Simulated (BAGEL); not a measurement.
# triplet C2H3ClGe: levels of theory compared

Aim: a comparison of 4 runs (UHF/STO-3G, ROHF/6-31G*, ROHF/cc-pVDZ, UHF/cc-pVDZ) of triplet C2H3ClGe. 

The calculation is run with BAGEL 1.2.2.

1 further run of the same task is left out (set aside as unsound or not needed).

### Step 1. The molecule

The species is C2H3ClGe (7 atoms), meant as a triplet with charge 0. SMILES of the parent species: `C#[C][GeH2][Cl]`. Geometry: relaxed at PBE0-D4/def2-TZVP. That shape belongs to the parent species and isn't relaxed for this state.

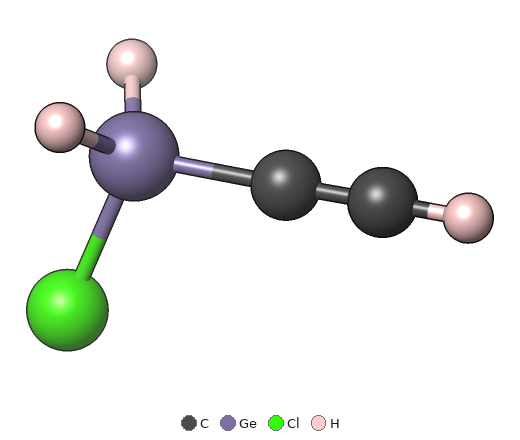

Viewed from a chosen angle; carbon dark grey, germanium purple, chlorine green, hydrogen pink.

### Step 2. The energy at UHF/STO-3G (density fitting with qzvpp-jkfit) (run 1)

Input file hf.json:

```json
{ "bagel": [

{
  "title": "molecule",
  "basis": "sto-3g",
  "df_basis": "qzvpp-jkfit",
  "angstrom": true,
  "geometry": [
    { "atom": "C", "xyz": [    1.207100,   -1.477600,    0.742500 ] },
    { "atom": "C", "xyz": [    0.532700,   -0.574200,    0.318700 ] },
    { "atom": "Ge", "xyz": [   -0.509000,    0.860300,   -0.338400 ] },
    { "atom": "Cl", "xyz": [   -2.237200,    0.030500,   -1.312700 ] },
    { "atom": "H", "xyz": [    1.800400,   -2.281100,    1.115500 ] },
    { "atom": "H", "xyz": [   -1.008200,    1.727200,    0.818500 ] },
    { "atom": "H", "xyz": [    0.275300,    1.646800,   -1.389700 ] }
  ]
},
{ "title": "uhf", "nopen": 2 },
{ "title": "print", "file": "orbitals.molden", "orbitals": true }

]}
```

Run with:

```
$ BAGEL_NUM_THREADS=1 BAGEL hf.json > hf.out
```

The log of the run:

```text
* using 1 threads per process

  ===============================================================
  ===============================================================

  *** Geometry ***

  { "atom" : "C", "xyz" : [      2.281088,     -2.792259,      1.403122 ] },
  { "atom" : "C", "xyz" : [      1.006657,     -1.085081,      0.602256 ] },
  { "atom" : "Ge", "xyz" : [     -0.961871,      1.625731,     -0.639483 ] },
  { "atom" : "Cl", "xyz" : [     -4.227695,      0.057637,     -2.480643 ] },
  { "atom" : "H", "xyz" : [      3.402263,     -4.310654,      2.107989 ] },
  { "atom" : "H", "xyz" : [     -1.905222,      3.263935,      1.546741 ] },
  { "atom" : "H", "xyz" : [      0.520242,      3.112001,     -2.626152 ] },

  Number of auxiliary basis functions:      598

  Since a DF basis is specified, we compute 2- and 3-index integrals:
    o Being stored without compression. Storage requirement is 0.008 GB

  Number of basis functions:       40
  Number of electrons      :       64

    * METHOD: MOLECULE                             0.26

  *** Open-shell HF ***

  === Nuclear Repulsion ===
   307.9801067546

      * DIIS with orbital gradients will be used.

  === UHF iteration (sto-3g) ===
      0      -2582.54621814          0.01175862           0.11
      1      -2582.61875106          0.00506897           0.10
      2      -2582.63407002          0.00233715           0.10
      3      -2582.64114553          0.00101205           0.10
      4      -2582.64240279          0.00042920           0.10
      5      -2582.64277791          0.00011416           0.10
      6      -2582.64281606          0.00006394           0.10
      7      -2582.64283134          0.00003475           0.10
      8      -2582.64283469          0.00001570           0.10
      9      -2582.64283501          0.00001091           0.10
     10      -2582.64283529          0.00000897           0.10
     11      -2582.64283549          0.00000864           0.11
     12      -2582.64283554          0.00000900           0.10
     13      -2582.64283541          0.00000558           0.10
     14      -2582.64283534          0.00000198           0.10
     15      -2582.64283541          0.00000115           0.10
     16      -2582.64283542          0.00000073           0.10
     17      -2582.64283542          0.00000059           0.10
     18      -2582.64283542          0.00000049           0.10
     19      -2582.64283542          0.00000044           0.10
     20      -2582.64283542          0.00000044           0.10
     21      -2582.64283542          0.00000045           0.10
     22      -2582.64283542          0.00000036           0.10
     23      -2582.64283542          0.00000019           0.10
     24      -2582.64283542          0.00000010           0.10
     25      -2582.64283542          0.00000008           0.10
     26      -2582.64283542          0.00000006           0.10
[... 4 lines of this table left out ...]
     31      -2582.64283542          0.00000004           0.10
     32      -2582.64283542          0.00000004           0.10
     33      -2582.64283542          0.00000003           0.10
     34      -2582.64283542          0.00000003           0.10
     35      -2582.64283542          0.00000003           0.10
     36      -2582.64283542          0.00000003           0.10
     37      -2582.64283542          0.00000003           0.10
     38      -2582.64283542          0.00000003           0.10
     39      -2582.64283542          0.00000003           0.11
     40      -2582.64283542          0.00000003           0.10
     41      -2582.64283542          0.00000002           0.10
     42      -2582.64283542          0.00000001           0.10
     43      -2582.64283542          0.00000001           0.10
    * SCF iteration converged.

    * S^2 (UHF) is 2.0179

    * Permanent dipole moment:
           (   -1.169198,    -0.343898,    -0.667038) a.u.

    * METHOD: UHF                                  4.61

    * METHOD: PRINT                                0.00

  ===============================================================
```

Wall time 5.1 s (1 thread of Arm Neoverse V2, shared host).

### Step 3. The energy at ROHF/6-31G(d) (density fitting with qzvpp-jkfit, spherical functions) (run 2)

Input file input.json:

```json
{ "bagel" : [

{
  "title" : "molecule",
  "basis" : "6-31gs.json",
  "df_basis" : "qzvpp-jkfit",
  "angstrom" : true,
  "geometry" : [
    { "atom" : "C", "xyz" : [       1.207100,      -1.477600,       0.742500 ] },
    { "atom" : "C", "xyz" : [       0.532700,      -0.574200,       0.318700 ] },
    { "atom" : "Ge", "xyz" : [      -0.509000,       0.860300,      -0.338400 ] },
    { "atom" : "Cl", "xyz" : [      -2.237200,       0.030500,      -1.312700 ] },
    { "atom" : "H", "xyz" : [       1.800400,      -2.281100,       1.115500 ] },
    { "atom" : "H", "xyz" : [      -1.008200,       1.727200,       0.818500 ] },
    { "atom" : "H", "xyz" : [       0.275300,       1.646800,      -1.389700 ] }
  ]
},

{ "title" : "rohf", "nopen" : 2 },

{ "title" : "print", "file" : "orbitals.molden", "orbitals" : true }

]}
```

The basis set 6-31G* is read from a file made from the Basis Set Exchange's data (not shown).

Run with:

```
$ BAGEL_NUM_THREADS=1 BAGEL input.json > input.out
```

The log of the run:

```text
* using 1 threads per process

  ===============================================================
  ===============================================================

  *** Geometry ***

  { "atom" : "C", "xyz" : [      2.281088,     -2.792259,      1.403122 ] },
  { "atom" : "C", "xyz" : [      1.006657,     -1.085081,      0.602256 ] },
  { "atom" : "Ge", "xyz" : [     -0.961871,      1.625731,     -0.639483 ] },
  { "atom" : "Cl", "xyz" : [     -4.227695,      0.057637,     -2.480643 ] },
  { "atom" : "H", "xyz" : [      3.402263,     -4.310654,      2.107989 ] },
  { "atom" : "H", "xyz" : [     -1.905222,      3.263935,      1.546741 ] },
  { "atom" : "H", "xyz" : [      0.520242,      3.112001,     -2.626152 ] },

  Number of auxiliary basis functions:      598

  Since a DF basis is specified, we compute 2- and 3-index integrals:
    o Being stored without compression. Storage requirement is 0.034 GB

  Number of basis functions:       84
  Number of electrons      :       64

    * METHOD: MOLECULE                             0.36

  *** Open-shell HF ***

  === Nuclear Repulsion ===
   307.9801067546

      * DIIS with orbital gradients will be used.

  === ROHF iteration (6-31gs.json) ===
      0      -2611.62154745          0.02469122           0.24
      1      -2611.72443761          0.01749811           0.24
      2      -2611.77758764          0.01106456           0.24
      3      -2611.80311490          0.00294451           0.25
      4      -2611.81255627          0.00169301           0.24
      5      -2611.81498682          0.00100162           0.24
      6      -2611.81569781          0.00046495           0.24
      7      -2611.81618993          0.00020890           0.24
      8      -2611.81629358          0.00010487           0.24
      9      -2611.81631347          0.00005819           0.24
     10      -2611.81632775          0.00003638           0.24
     11      -2611.81632777          0.00002376           0.24
     12      -2611.81633063          0.00000969           0.24
     13      -2611.81633211          0.00000546           0.24
     14      -2611.81633280          0.00000483           0.24
     15      -2611.81633297          0.00000517           0.24
[... 33 lines of this table left out ...]
     49      -2611.81633294          0.00000002           0.25
     50      -2611.81633294          0.00000002           0.25
     51      -2611.81633294          0.00000002           0.24
     52      -2611.81633294          0.00000001           0.21
     53      -2611.81633294          0.00000001           0.25
     54      -2611.81633294          0.00000001           0.25
     55      -2611.81633294          0.00000002           0.25
     56      -2611.81633294          0.00000001           0.25
    * SCF iteration converged.

    * S^2 (ROHF) is 2.0000

    * Permanent dipole moment:
           (   -1.227166,     0.137076,    -0.717839) a.u.

    * METHOD: ROHF                                14.07

    * METHOD: PRINT                                0.01

  ===============================================================
```

It took 15 s on 1 thread of Arm Neoverse V2, shared host; peak memory 0.15 GiB.

### Step 4. A single-point energy at ROHF/cc-pVDZ (density fitting with qzvpp-jkfit) (run 3)

Input file calc.json:

```json
{ "bagel" : [

{
  "title" : "molecule",
  "basis" : "cc-pvdz.json",
  "df_basis" : "qzvpp-jkfit",
  "angstrom" : true,
  "geometry" : [
    { "atom" : "C", "xyz" : [    1.207100,   -1.477600,    0.742500 ] },
    { "atom" : "C", "xyz" : [    0.532700,   -0.574200,    0.318700 ] },
    { "atom" : "Ge", "xyz" : [   -0.509000,    0.860300,   -0.338400 ] },
    { "atom" : "Cl", "xyz" : [   -2.237200,    0.030500,   -1.312700 ] },
    { "atom" : "H", "xyz" : [    1.800400,   -2.281100,    1.115500 ] },
    { "atom" : "H", "xyz" : [   -1.008200,    1.727200,    0.818500 ] },
    { "atom" : "H", "xyz" : [    0.275300,    1.646800,   -1.389700 ] }
  ]
},
{
  "title" : "rohf",
  "charge" : 0,
  "nopen" : 2
},
{
  "title" : "print",
  "file" : "orbitals.molden",
  "orbitals" : true
}

]}
```

The basis set cc-pVDZ is read from a file made from the Basis Set Exchange's data (not shown).

Run with:

```
$ BAGEL_NUM_THREADS=1 BAGEL calc.json > calc.out
```

The log of the run:

```text
* using 1 threads per process

  ===============================================================
  ===============================================================

  *** Geometry ***

  { "atom" : "C", "xyz" : [      2.281088,     -2.792259,      1.403122 ] },
  { "atom" : "C", "xyz" : [      1.006657,     -1.085081,      0.602256 ] },
  { "atom" : "Ge", "xyz" : [     -0.961871,      1.625731,     -0.639483 ] },
  { "atom" : "Cl", "xyz" : [     -4.227695,      0.057637,     -2.480643 ] },
  { "atom" : "H", "xyz" : [      3.402263,     -4.310654,      2.107989 ] },
  { "atom" : "H", "xyz" : [     -1.905222,      3.263935,      1.546741 ] },
  { "atom" : "H", "xyz" : [      0.520242,      3.112001,     -2.626152 ] },

  Number of auxiliary basis functions:      598

  Since a DF basis is specified, we compute 2- and 3-index integrals:
    o Being stored without compression. Storage requirement is 0.037 GB

  Number of basis functions:       88
  Number of electrons      :       64

    * METHOD: MOLECULE                             0.34

  *** Open-shell HF ***

  === Nuclear Repulsion ===
   307.9801067546

      * DIIS with orbital gradients will be used.

  === ROHF iteration (cc-pvdz.json) ===
      0      -2611.83242624          0.02884878           0.26
      1      -2611.94686096          0.02440736           0.25
      2      -2612.02332830          0.01736927           0.25
      3      -2612.08919392          0.00367358           0.26
      4      -2612.10370236          0.00203230           0.26
      5      -2612.10607078          0.00100077           0.26
      6      -2612.10672811          0.00045729           0.26
      7      -2612.10707220          0.00017588           0.26
      8      -2612.10715008          0.00008394           0.26
      9      -2612.10716884          0.00004764           0.25
     10      -2612.10717412          0.00003143           0.25
     11      -2612.10717656          0.00001468           0.25
     12      -2612.10717875          0.00000797           0.25
     13      -2612.10717965          0.00000563           0.25
     14      -2612.10717995          0.00000570           0.25
     15      -2612.10718015          0.00000552           0.25
[... 25 lines of this table left out ...]
     41      -2612.10718002          0.00000008           0.26
     42      -2612.10718001          0.00000005           0.26
     43      -2612.10718001          0.00000003           0.26
     44      -2612.10718001          0.00000002           0.26
     45      -2612.10718001          0.00000001           0.25
     46      -2612.10718001          0.00000001           0.25
     47      -2612.10718001          0.00000001           0.25
     48      -2612.10718001          0.00000001           0.25
    * SCF iteration converged.

    * S^2 (ROHF) is 2.0000

    * Permanent dipole moment:
           (   -1.123576,     0.097700,    -0.656247) a.u.

    * METHOD: ROHF                                12.72

    * METHOD: PRINT                                0.01

  ===============================================================
```

Wall time 14 s (1 thread of Arm Neoverse V2, shared host); peak memory 0.16 GiB.

### Step 5. A single-point energy at UHF/cc-pVDZ (density fitting with qzvpp-jkfit) (run 4)

Input file job.json:

```json
{ "bagel": [

{
  "title": "molecule",
  "basis": "cc-pvdz.json",
  "df_basis": "qzvpp-jkfit",
  "angstrom": "true",
  "geometry": [
    { "atom": "C", "xyz": [       1.207100,      -1.477600,       0.742500 ] },
    { "atom": "C", "xyz": [       0.532700,      -0.574200,       0.318700 ] },
    { "atom": "Ge", "xyz": [      -0.509000,       0.860300,      -0.338400 ] },
    { "atom": "Cl", "xyz": [      -2.237200,       0.030500,      -1.312700 ] },
    { "atom": "H", "xyz": [       1.800400,      -2.281100,       1.115500 ] },
    { "atom": "H", "xyz": [      -1.008200,       1.727200,       0.818500 ] },
    { "atom": "H", "xyz": [       0.275300,       1.646800,      -1.389700 ] }
  ]
},

{ "title": "uhf", "charge": 0, "nopen": 2 },

{ "title": "print", "file": "orbitals.molden", "orbitals": "true" }

]}
```

The basis set cc-pVDZ is read from a file made from the Basis Set Exchange's data (not shown).

Run with:

```
$ BAGEL_NUM_THREADS=1 BAGEL job.json > job.out
```

The log of the run:

```text
* using 1 threads per process

  ===============================================================
  ===============================================================

  *** Geometry ***

  { "atom" : "C", "xyz" : [      2.281088,     -2.792259,      1.403122 ] },
  { "atom" : "C", "xyz" : [      1.006657,     -1.085081,      0.602256 ] },
  { "atom" : "Ge", "xyz" : [     -0.961871,      1.625731,     -0.639483 ] },
  { "atom" : "Cl", "xyz" : [     -4.227695,      0.057637,     -2.480643 ] },
  { "atom" : "H", "xyz" : [      3.402263,     -4.310654,      2.107989 ] },
  { "atom" : "H", "xyz" : [     -1.905222,      3.263935,      1.546741 ] },
  { "atom" : "H", "xyz" : [      0.520242,      3.112001,     -2.626152 ] },

  Number of auxiliary basis functions:      598

  Since a DF basis is specified, we compute 2- and 3-index integrals:
    o Being stored without compression. Storage requirement is 0.037 GB

  Number of basis functions:       88
  Number of electrons      :       64

    * METHOD: MOLECULE                             0.35

  *** Open-shell HF ***

  === Nuclear Repulsion ===
   307.9801067546

      * DIIS with orbital gradients will be used.

  === UHF iteration (cc-pvdz.json) ===
      0      -2611.83242624          0.02884878           0.26
      1      -2611.96088918          0.02341742           0.23
      2      -2612.03902292          0.01586918           0.24
      3      -2612.09398337          0.00355512           0.26
      4      -2612.10891548          0.00204410           0.26
      5      -2612.11208422          0.00107777           0.26
      6      -2612.11308576          0.00046733           0.25
      7      -2612.11358509          0.00016728           0.26
      8      -2612.11369369          0.00007185           0.25
      9      -2612.11371157          0.00001712           0.25
     10      -2612.11371355          0.00001026           0.24
     11      -2612.11371429          0.00000814           0.25
     12      -2612.11371462          0.00000661           0.25
     13      -2612.11371477          0.00000569           0.25
     14      -2612.11371481          0.00000578           0.26
     15      -2612.11371481          0.00000578           0.26
     16      -2612.11371481          0.00000581           0.26
     17      -2612.11371481          0.00000576           0.25
     18      -2612.11371480          0.00000577           0.25
     19      -2612.11371484          0.00000623           0.25
     20      -2612.11371476          0.00000488           0.25
     21      -2612.11371471          0.00000307           0.25
     22      -2612.11371471          0.00000172           0.25
     23      -2612.11371472          0.00000077           0.25
     24      -2612.11371472          0.00000047           0.26
     25      -2612.11371472          0.00000034           0.25
     26      -2612.11371472          0.00000025           0.26
     27      -2612.11371472          0.00000023           0.26
     28      -2612.11371472          0.00000024           0.26
     29      -2612.11371472          0.00000020           0.25
     30      -2612.11371472          0.00000013           0.26
     31      -2612.11371472          0.00000011           0.26
     32      -2612.11371472          0.00000010           0.25
     33      -2612.11371472          0.00000008           0.25
     34      -2612.11371472          0.00000008           0.25
     35      -2612.11371472          0.00000008           0.25
     36      -2612.11371472          0.00000006           0.25
     37      -2612.11371472          0.00000004           0.24
     38      -2612.11371472          0.00000003           0.25
     39      -2612.11371472          0.00000002           0.26
     40      -2612.11371472          0.00000002           0.26
     41      -2612.11371472          0.00000001           0.25
     42      -2612.11371472          0.00000001           0.26
     43      -2612.11371472          0.00000001           0.25
    * SCF iteration converged.

    * S^2 (UHF) is 2.0190

    * Permanent dipole moment:
           (   -1.122182,     0.095830,    -0.655372) a.u.

    * METHOD: UHF                                 11.37

    * METHOD: PRINT                                0.01

  ===============================================================
```

It took 12 s on 1 thread of Arm Neoverse V2, shared host; peak memory 0.16 GiB.

### Step 6. Overview of the runs

```tsv
run	level	energy (Eh)	dipole moment (D)	⟨S²⟩	wall time
1	UHF/STO-3G (density fitting with qzvpp-jkfit)	-2582.642835	3.53	2.018	5.1 s
2	ROHF/6-31G* (density fitting with qzvpp-jkfit, spherical functions)	-2611.816333	3.63	2.000	15 s
3	ROHF/cc-pVDZ (density fitting with qzvpp-jkfit)	-2612.107180	3.32	2.000	14 s
4	UHF/cc-pVDZ (density fitting with qzvpp-jkfit)	-2612.113715	3.31	2.019	12 s
```

### Step 7. What came out

| quantity | value |
| --- | --- |
| run 4: total energy | -2612.11371 Eh |
| run 4: dipole moment | 3.31 D |
| run 4: ⟨S²⟩ | 2.019 |

**Reading.** The dipole moment (its size) runs from 3.31 D (UHF/cc-pVDZ) to 3.63 D (ROHF/6-31G*). The two ends differ in method and basis. In run 1 the basis is minimal, so the values are rough. All runs together took 45 s, the longest 15 s.
